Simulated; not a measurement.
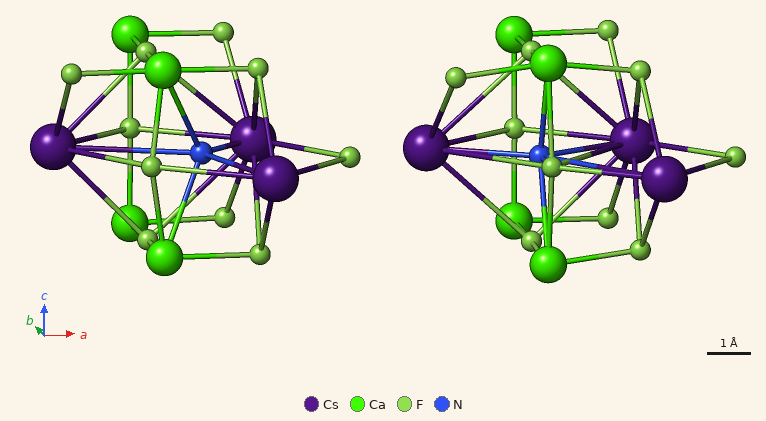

Two geometries of a defect cell of composition Cs$_{8}$Ca$_{8}$F$_{24}$N (cell charge +1), drawn at one scale. One is the start of a relaxation, the other its converged end. A ball-and-stick model of the atoms within 4.2 Å of the atom that moves most (axes of the cell of the calculation (origin shifted)), seen slightly off an axis.

The calculation used DFT, PBEsol, PAW, plane waves. Settings: plane-wave cutoff 420 eV; k-point mesh 1 × 1 × 1; mesh shifted by (0.25, 0.25, 0.25); collinear spin; atoms relaxed in a fixed cell; force threshold 0.03 eV/Å; at most 80 steps.

Which one is relaxed?

Answer. The right one is the relaxed one. The N atom moves most: 1.12 Å roughly along [−3 −1 0]. By element the largest moves are N 1.12 Å, F 0.41 Å, Cs 0.26 Å, Ca 0.18 Å. The cell doesn't change. Near-neighbour distances that change, for instance: Cs–N 2.072 → 2.881 Å, F–N 2.152 → 1.364 Å, Cs–N 3.527 → 2.869 Å, Cs–F 3.254 → 3.774 Å. Among the angles between lasting bonds that change: Ca–N–Ca 108.7° → 136.0°, Cs–N–Ca 74.3° → 101.3°, Cs–N–Ca 125.6° → 100.7°. After 13 geometry steps the energy has fallen by 2.406 eV per cell of the calculation. The largest force component goes from 2.2 to 0.0041 eV/Å. The forces were under the threshold at step 9, but the run went on from there.

Limits of the set-up: the cell is charged, on a uniform background, and energies carry no finite-size correction.

Time and hardware: the PBEsol relaxation behind this (41 atoms in its input) took 9 s (wall time) on one NVIDIA GB200 GPU, with 8 threads of Arm Neoverse V2. Launch command: `dft run in.yaml --threads 8 --pin off --max-ram 118750MiB --runs-dir r --events-out ev --progress --plain --backend cuda --devices 0, --max-vram 170GiB`. The host was shared, so the time is rough. The program was a development build.
